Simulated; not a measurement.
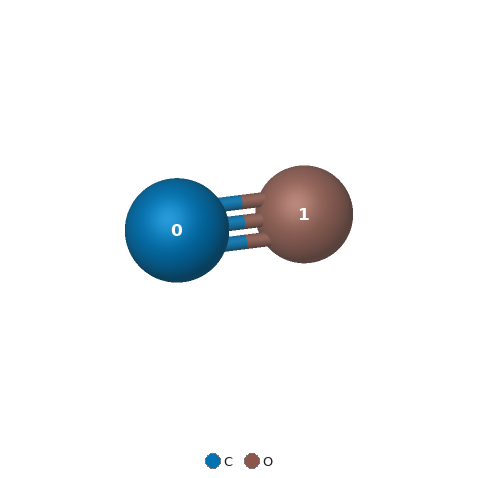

The structure as it stands in the input. Atoms are numbered from 0, in the order of the input.

Input file:

```yaml
crystal:
  periodic: [false, false, false]
  atoms:
    - {symbol: C, position_ang: [0.479925, -0.155065, 0.247237]}
    - {symbol: O, position_ang: [-0.479925, 0.155065, -0.247237]}
basis:
  gaussian: {orbitals: def2-SVP}
hamiltonian: {xc: {name: revPBE}}
md: {timestep: 2 fs, n_steps: 30, ensemble: nve, temperature: 500, initial_velocities: maxwell_boltzmann, seed: 835}
```

It was started with:

```sh
dft run in.yaml --threads 2 --pin off --events-out ev --progress --plain --max-ram 32768MiB --backend cpu
```

Result (its end):

```
mean field -3080.18246386 eV, -113.1946177243 hartree, gradient 2.2e-5 eV, S^2 0.000000; 0 other end points of the search recorded, 0 dependent functions left out
the calculation of the forces begins
reference -3080.18247974 eV, -113.1946183077 hartree; 7, 7 occupied and 21, 21 virtual orbitals, 301 factors
md step    29: t =    58.00 fs  T =   145.4 K  F+E_penalty+E_count = -3080.18246386 eV  E_kin = 0.006265 eV  conserved = -3080.17619862 eV  (24 SCF iters)
these checks for a lower state are left out or cut short: starts, cluster_reference, orbital_swaps, neighbouring_geometries, increment
301 factors; their error is unknown
mean field -3080.18719009 eV, -113.1947914100 hartree, gradient 4.9e-5 eV, S^2 0.000000; 0 other end points of the search recorded, 0 dependent functions left out
the calculation of the forces begins
reference -3080.18720597 eV, -113.1947919934 hartree; 7, 7 occupied and 21, 21 virtual orbitals, 301 factors
301 factors; their error is unknown
mean field -3080.18719009 eV, -113.1947914100 hartree, gradient 4.9e-5 eV, S^2 0.000000; 1 other end points of the search recorded, 0 dependent functions left out
the calculation of the forces begins
reference -3080.18720597 eV, -113.1947919934 hartree; 7, 7 occupied and 21, 21 virtual orbitals, 301 factors
md step    30: t =    60.00 fs  T =   233.6 K  F+E_penalty+E_count = -3080.18719009 eV  E_kin = 0.010064 eV  conserved = -3080.17712561 eV  (23 SCF iters)
Total energy: -3080.18720597 eV, -113.1947919934 hartree
Atom 0 at     0.477593    -0.154312     0.246036 Å, force     2.808198    -0.907336     1.446665 eV/Å
Atom 1 at    -0.478174     0.154499    -0.246335 Å, force    -2.808198     0.907336    -1.446665 eV/Å
Dipole moment:    -0.069271     0.022382    -0.035686 e Å
```

The run converged.

The calculation behind this (2 atoms in its input) took 4.4 s of wall time on 2 threads (processor not recorded). The program was a development build.
